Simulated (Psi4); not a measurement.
## Al2H6O2 (SMILES [OH+]1[AlH2-][OH+][AlH2-]1): methods side by side

Al2H6O2 has 10 atoms, charge 0, and is taken as a singlet. SMILES: `[OH+]1[AlH2-][OH+][AlH2-]1`. The shape was relaxed beforehand at PBE0/def2-TZVP.

Quantity: the HOMO–LUMO gap, in eV. The values are calculated.

| level | kind | program | value (eV) | CPU time |
| --- | --- | --- | --- | --- |
| PBE-D4/def2-TZVPP (density fitting) | GGA | Psi4 | 5.18 | 2 min |
| r2SCAN-D4/def2-TZVPP (density fitting) | meta-GGA | Psi4 | 6.00 | 6.6 min |
| B3LYP-D4/def2-TZVPP (density fitting) | global hybrid | Psi4 | 6.86 | 1.7 min |
| PBE0-D4/def2-TZVPP (density fitting) | global hybrid | Psi4 | 7.28 | 93 s |
| wB97M-V/def2-TZVPP (density fitting) | range-separated hybrid | Psi4 | 11.04 | 6.2 min |

The values span 5.18 to 11.04 eV. Orbital gaps aren't excitation energies; they tend to grow with the share of exact exchange. CPU times are rough (shared hosts): they show what a rung costs within a factor of a few.

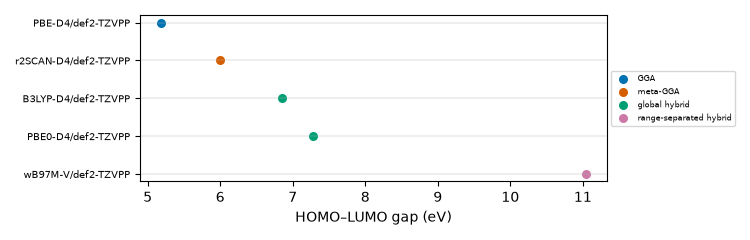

The values of the table, level by level.

Hardware used for the timed runs behind this: 2 threads of AMD EPYC 7R43 (Zen 3). The machines were shared with other jobs.
